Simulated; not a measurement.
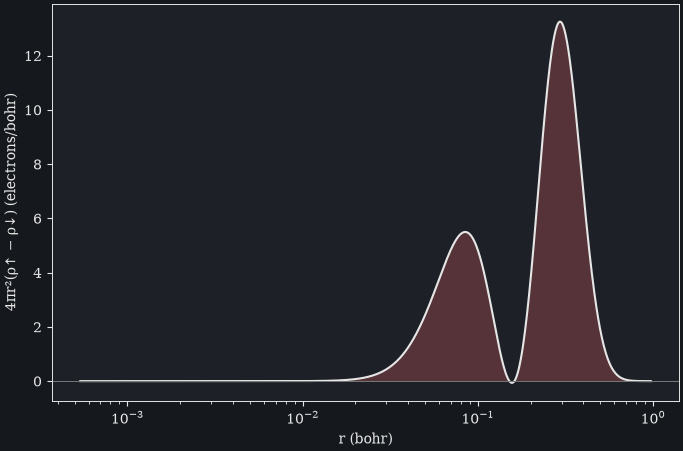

System: Np⁵⁴⁺ (Z = 93, 39 electrons), configuration [Kr] 4d3 (high spin). Theory: scalar-relativistic Kohn-Sham, SCAN, spin-polarised, spherical densities, finite nucleus (computed with the in-house radial solver).

The plot shows the radial spin density.

Q: Read the plot.

Answer: The curve integrates to 3 unpaired electrons, held by 4d (+3). Its largest value, 13.3 electrons/bohr, lies near r = 0.29 bohr. Regions of the opposite sign are negligible.

The run behind this took 0.14 s of wall time on one thread (processor not recorded).
